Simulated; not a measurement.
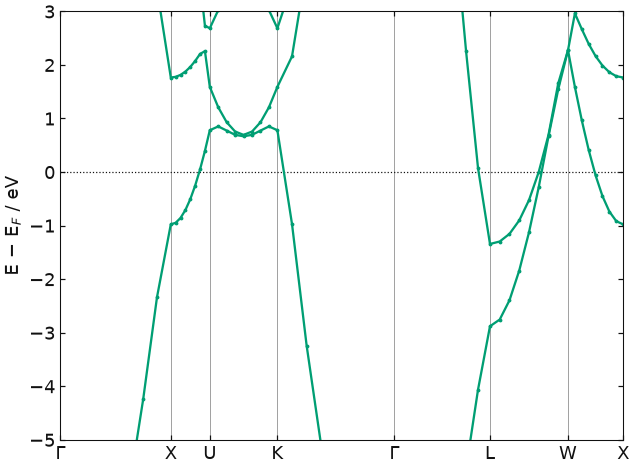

Describe the figure.

Band structure of Zn, space group Fm-3m, 1 atom in the cell. DFT, PBE, all-electron PAW with datasets made for the crystal, scalar-relativistic, no spin polarisation, 15×15×15 k mesh, 240 eV cutoff. Energies are counted from the Fermi level. The path runs straight from each named point to the next.

A metal: 2 bands cross the Fermi level along this path. Bands cross the Fermi level on X–U, K–Γ, Γ–L, L–W and W–X, and not on Γ–X and U–K. At X the nearest levels lie 0.98 eV below and 1.76 eV above the Fermi level.

The run behind this needed 4.6 s of wall time on one thread of Arm Neoverse V2, with a peak memory of 0.29 GiB. The host was shared, so the time is rough. The program was a development build.
